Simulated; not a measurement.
Es⁺ (Z = 99, 98 electrons) in the configuration [Rn] 5f11 7s1. It is put inside a hard spherical wall of varying radius. Theory: scalar-relativistic Kohn-Sham, LDA (Slater exchange, Perdew-Wang correlation), spin-unpolarised, spherical densities, finite nucleus (computed with the in-house radial solver). Wanted, and plotted below: the pressure on the wall (left axis) and the energy above the free species (right axis).

The pressure grows from 0.10 GPa at 8 bohr through 2.2 GPa at 6 bohr to 1000 GPa at 3 bohr, and the energy above the free species from 0.0600 eV through 0.743 eV to 55.0 eV. The pressure is −dE/dV with V = 4πR³/3.

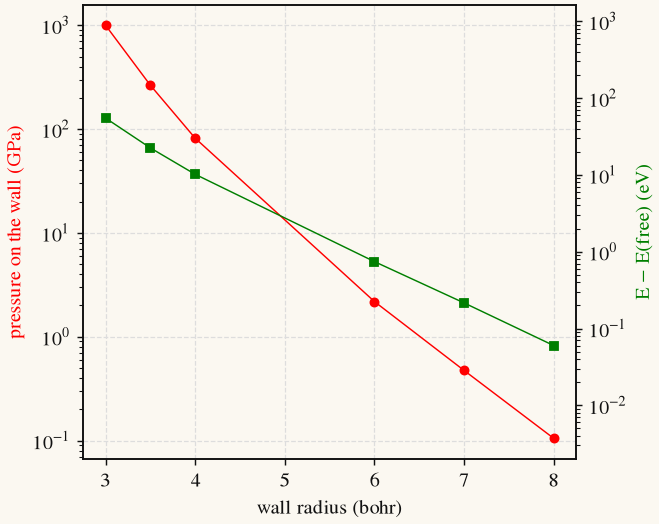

Time and hardware: 7 timed runs behind this took 0.22 to 0.26 s of wall time each (median 0.23 s), on one thread (processor not recorded).
